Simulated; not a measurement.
# Unfolded bands of a Si–Ge alloy

An alloy of Si and Ge with 62.5 % of Ge (Si₃Ge₅, 16 atoms in one periodic arrangement; its atoms are relaxed, its cell lies between those of the end members). It has the diamond structure. The map gives the weight that the alloy's states hold at each wave vector k of the small cell. For this picture levels are drawn 160 meV wide (full width at half height); dark means much weight. Calculated with the LDA functional (a plane-wave cutoff of 420 eV and 4 × 4 × 4 k-points). Zero is the highest filled state on the path.

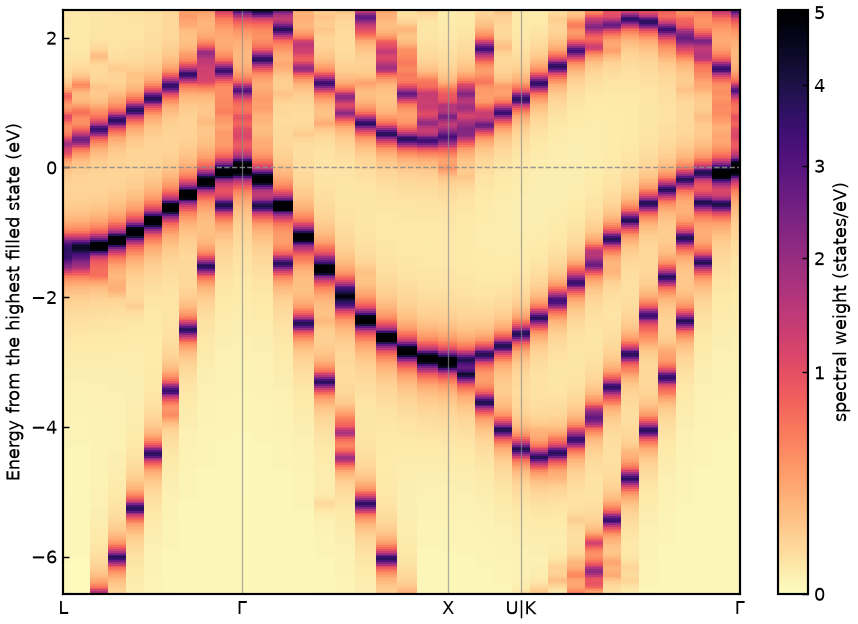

The table counts levels that hold over a fifth of a state; what lies within 0.08 eV is counted together and can hold more than one state. Of the labelled points, L and X have the lowest empty level, at 0.37 eV.

| point | highest filled level (eV) | small-cell states held | lowest empty level (eV) | small-cell states held  |
| --- | --- | --- | --- | --- |
| L | −1.15 | 0.45 | 0.37 | 0.38 |
| Γ | 0.00 | 2.73 | 1.18 | 0.73 |
| X | −2.95 | 1.42 | 0.37 | 0.24 |
| U | −2.57 | 0.97 | 1.05 | 0.94 |
| K | −2.56 | 0.97 | 1.05 | 0.93 |

One arrangement and one direction of each kind are shown; averaging over many would merge split levels into broadened bands. The functional's gaps are too small as a rule. Spin–orbit coupling is left out.

Cost of the run (SCF, states at listed k-points and DOS, LDA, Si3Ge5, 16 atoms, k-mesh 4×4×4, cutoff 420 eV): 42 s of wall time on 4 threads of Intel Xeon Platinum 8488C (Sapphire Rapids), shared host.
